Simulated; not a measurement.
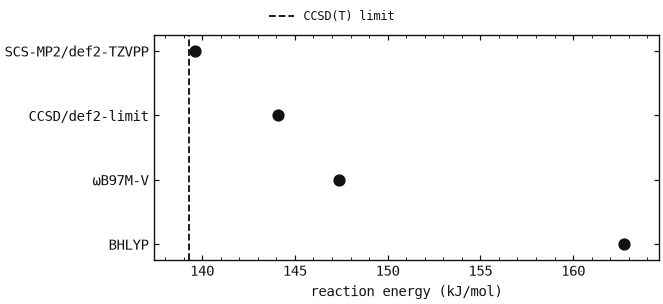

Electronic reaction energy of InN₂H₄Br ([NH2][In]([NH2])[Br]) + C₂H₇N (CNC) → C₂H₁₀InN₃ (C[N](C)[In]([NH2])[NH2]) + HBr (Br) (SMILES in brackets) at several levels (functionals in def2-TZVPP unless a basis is named), isolated molecules at PBE0-D4 triple-zeta geometries, minima by their frequencies, no zero-point or thermal terms. The line is frozen-core CCSD(T) at the basis limit (MP2 extrapolated from triple and quadruple zeta, plus CCSD(T) less MP2 in a smaller set). No dispersion term is added to BHLYP. The distance of SCS-MP2/def2-TZVPP to the limit includes basis error. Core potentials past Kr.

What do zero-point energy and temperature add?

Zero-point change −17.2 kJ/mol; at 298.15 K and 1 bar the CCSD(T) limit plus thermal terms gives an enthalpy of reaction of 126.2 and a free energy of 129.9 kJ/mol (harmonic PBE0-D4 modes, ideal gas).

What range do the values span, the line included?

From 139.3 kJ/mol (CCSD(T) limit) to 162.7 kJ/mol (BHLYP).

Note: no scalar relativity up to krypton; outer-core shells are correlated without core-valence functions, which makes the correlated values less sure; spin-orbit coupling is left out, and with In it can shift these values; one conformer of each flexible molecule.
